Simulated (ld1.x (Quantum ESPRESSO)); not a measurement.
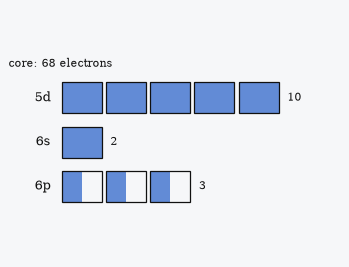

**Figure 1.** The valence shells of the reference configuration: a box for each of the 2l + 1 orbitals, shaded by the share of the shell that is filled, with the electron count at the right.

**Run report: Bi, pseudopotential generation**

System: bismuth (Bi, Z = 83), core [Xe] 4f14, reference valence 5d10 6s2 6p3, valence charge 15.
Method: ultrasoft potential, Wu–Cohen, scalar-relativistic, made with ld1.x (Quantum ESPRESSO) 7.5.

Input:
```
 &input
   title='Bi', zed=83., rel=1, dft='WC', iswitch=3,
   config='[Xe] 4f14 5d10 6s2 6p3',
   nld=3, rlderiv=2.25, eminld=-4.0, emaxld=5.0, deld=0.02
 /
 &inputp
   pseudotype=3, tm=.true., lloc=-2, rcloc=1.40,
   nlcc=.true., new_core_ps=.true.,
   which_augfun='PSQ', rmatch_augfun_nc=.true.,
   file_pseudopw='Bi.UPF', file_wfcaegen='ae.wfc', file_wfcncgen='nc.wfc', file_beta='beta', file_chi='chi', file_wfcusgen='us.wfc'
 /
6
6S  1  0   2.00   0.00  1.30  1.55  0.0
6S  1  0   0.00  -0.70  1.30  1.55  0.0
6P  2  1   3.00   0.00  1.55  2.05  0.0
6P  2  1   0.00   2.60  1.55  2.05  0.0
5D  3  2  10.00   0.00  1.50  2.00  0.0
5D  3  2   0.00  -0.70  1.50  2.00  0.0
 &test
   configts(1)='5d10 6s2 6p3'
 /
```

Hardware: 1 CPU thread, shared host.

Launched with:
```bash
ld1.x < Bi.in > Bi.out
```

Output:
```
     Program LD1 v.7.5
     --------------------------- All-electron run ----------------------------

     Bi
     scalar relativistic calculation

     atomic number is 83.00
     dft =WC   lsd =0 sic =0 latt =0  beta=0.20 tr2=1.0E-14
     Exchange-correlation= WC
                           (   1   4  11   4   0   0   0)
     mesh =1283 r(mesh) = 100.09897 a.u. xmin = -7.00 dx = 0.01250
     1 Ry =  13.60569312 eV, c = 137.03599908

     n l     nl                  e(Ry)          e(Ha)          e(eV)
     1 0     1S 1( 2.00)     -6664.9654     -3332.4827    -90681.4742
     2 0     2S 1( 2.00)     -1197.4790      -598.7395    -16292.5321
     2 1     2P 1( 6.00)     -1024.2062      -512.1031    -13935.0357
     3 0     3S 1( 2.00)      -289.0453      -144.5226     -3932.6616
     3 1     3P 1( 6.00)      -239.5565      -119.7782     -3259.3316
     4 0     4S 1( 2.00)       -66.3290       -33.1645      -902.4525
     4 1     4P 1( 6.00)       -50.1174       -25.0587      -681.8814
     3 2     3D 1(10.00)      -189.8896       -94.9448     -2583.5793
     5 0     5S 1( 2.00)       -11.5974        -5.7987      -157.7907
     5 1     5P 1( 6.00)        -7.0416        -3.5208       -95.8061
     4 2     4D 1(10.00)       -31.6029       -15.8014      -429.9788
     4 3     4F 1(14.00)       -11.2163        -5.6082      -152.6056
     5 2     5D 1(10.00)        -1.9860        -0.9930       -27.0205
     6 0     6S 1( 2.00)        -1.0682        -0.5341       -14.5341
     6 1     6P 1( 3.00)        -0.3378        -0.1689        -4.5955

     final scf error:  9.3E-15 reached in  27 iterations

     Etot =  -43058.819827 Ry,  -21529.409913 Ha, -585845.088800 eV

     Ekin =   48859.570209 Ry,   24429.785105 Ha,  664768.318388 eV
     Encl = -107657.383863 Ry,  -53828.691932 Ha,-1464753.327270 eV
     Eh   =   16525.364928 Ry,    8262.682464 Ha,  224839.043953 eV
     Exc  =    -786.371100 Ry,    -393.185550 Ha,  -10699.123871 eV

     normalization and overlap integrals

     s(1S/1S) =  1.000000  <r> =   0.0158  <r2> =    0.0003  r(max) =   0.0096
     s(2S/2S) =  1.000000  <r> =   0.0665  <r2> =    0.0052  r(max) =   0.0561
     s(2P/2P) =  1.000000  <r> =   0.0605  <r2> =    0.0045  r(max) =   0.0471
     s(3S/3S) =  1.000000  <r> =   0.1716  <r2> =    0.0337  r(max) =   0.1582
     s(3P/3P) =  1.000000  <r> =   0.1737  <r2> =    0.0350  r(max) =   0.1582
     s(4S/4S) =  1.000000  <r> =   0.3770  <r2> =    0.1604  r(max) =   0.3565
     s(4P/4P) =  1.000000  <r> =   0.4026  <r2> =    0.1841  r(max) =   0.3748
     s(3D/3D) =  1.000000  <r> =   0.1575  <r2> =    0.0290  r(max) =   0.1295
     s(5S/5S) =  1.000000  <r> =   0.8305  <r2> =    0.7724  r(max) =   0.7739
     s(5P/5P) =  1.000000  <r> =   0.9479  <r2> =    1.0126  r(max) =   0.8553
     s(4D/4D) =  1.000000  <r> =   0.4225  <r2> =    0.2059  r(max) =   0.3795
     s(4F/4F) =  1.000000  <r> =   0.4410  <r2> =    0.2322  r(max) =   0.3434
     s(5D/5D) =  1.000000  <r> =   1.2356  <r2> =    1.7693  r(max) =   1.0316
     s(6S/6S) =  1.000000  <r> =   2.1712  <r2> =    5.3387  r(max) =   1.8798
     s(6P/6P) =  1.000000  <r> =   3.0365  <r2> =   10.6862  r(max) =   2.4441

     ------------------------ End of All-electron run ------------------------

     --------------------- Generating US pseudopotential ---------------------

      Generating local potential from pseudized AE potential:
      Matching radius rcloc =   1.4000
      Enforcing V''(0)=0 (lloc=-2)

      Local pseudo, rcloc= 1.393 Estimated cut-off energy=    16.56 Ry

      Computing core charge for nlcc:

       r > 0.86 : true rho core
      Core charge pseudized with two Bessel functions
      Integrated core pseudo-charge :  21.20
      Wfc-us  6S rcutus= 1.539  Estimated cut-off energy=    49.98 Ry
      Wfc-us  6S rcutus= 1.539  Estimated cut-off energy=    50.32 Ry
      Wfc-us  6P rcutus= 2.026  Estimated cut-off energy=    17.36 Ry
      Wfc-us  6P rcutus= 2.026  Estimated cut-off energy=    21.77 Ry
      Wfc-us  5D rcutus= 1.976  Estimated cut-off energy=    31.04 Ry
      Wfc-us  5D rcutus= 1.976  Estimated cut-off energy=    50.63 Ry

     Q pseudized with Bessel functions
     Expected ecutrho=     181.8233 due to l1=  2   l2=  2

       Warning: n=1, l=0 expected 0 nodes, found 1
       Setting wfc to zero for this iteration
       (This warning will only be printed once per wavefunction)

       Zero norm: self consistency problem; state:  2 (l=  0, j=0.0)

 %%%%%%%%%%%%%%%%%%%%%%%%%%%%%%%%%%%%%%%%%%%%%%%%%%%%%%%%%%%%%%%%%%%%%%%%%%%%%%
     Error in routine chargeps (1):
     negative rho
 %%%%%%%%%%%%%%%%%%%%%%%%%%%%%%%%%%%%%%%%%%%%%%%%%%%%%%%%%%%%%%%%%%%%%%%%%%%%%%

     stopping ...
```

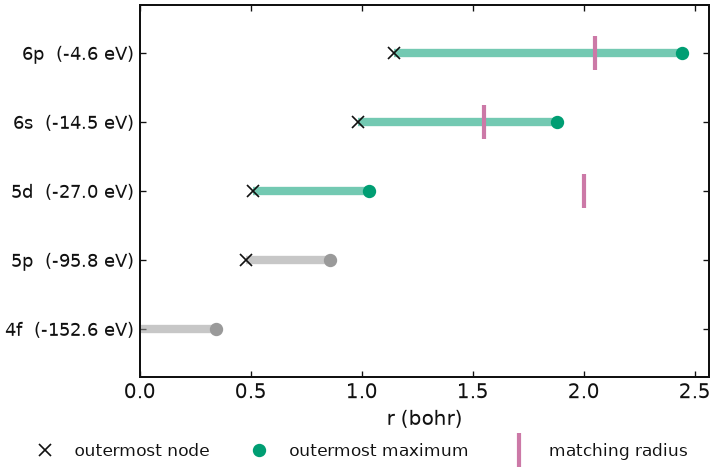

**Figure 2.** Outer shells of the all-electron reference atom: each bar runs from the outermost node (or the nucleus) to the outermost maximum of u(r); the tick is the radius chosen for the pseudo-wave. Shells without a tick have no pseudo-wave of their own. Levels, nodes and maxima are from ld1.x, scalar-relativistic.

- Radii against the shells: 5d: 2.00 bohr, outside the maximum; 6s: 1.55 bohr, between node and maximum; 6p: 2.05 bohr, between node and maximum.

What the run reported:

```
quantity                value
 outcome  ended with an error
```

What went wrong:

The generator stopped with the message “chargeps: negative rho”. In words: the spherical valence density built from the smooth waves and the augmentation charge turned negative at some radius.

Cost: the calculation behind this lasted 0.18 s of wall time on one thread (processor not recorded).
